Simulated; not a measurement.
# Bands of arsenene, 2 layers along high-symmetry lines

Arsenene, 2 layers, a = 3.610 Å in the plane. These bands were calculated with the PBE functional (a plane-wave cutoff of 420 eV and 12 × 12 × 1 k-points). Zero is the top of the valence band.

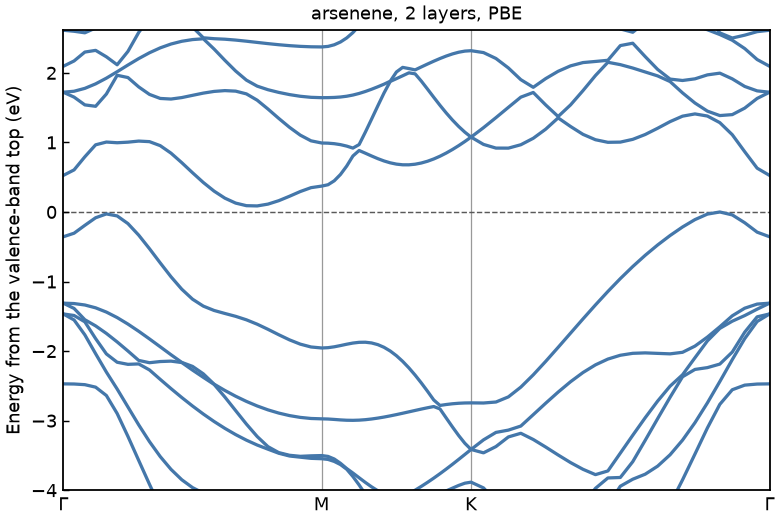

## Exercises

1. Where on the path does the valence band peak?
2. Where is the bottom of the conduction band?
3. Is the gap on this path direct, and how large is it?

## Answers

1. Between Γ and K (about 17 % of the way from Γ).
2. Between M and Γ (about 25 % of the way from M).
3. Indirect, 0.09 eV; the smallest vertical gap is 0.88 eV.

The run leaves out spin–orbit coupling, which splits some of these bands by up to a few tenths of an eV.

Cost of the run (SCF, bands and DOS (altered settings), PBE, As, 4 atoms, k-mesh 12×12×1, cutoff 420 eV): 46 s of wall time on 2 threads of Arm Neoverse V1, shared host.
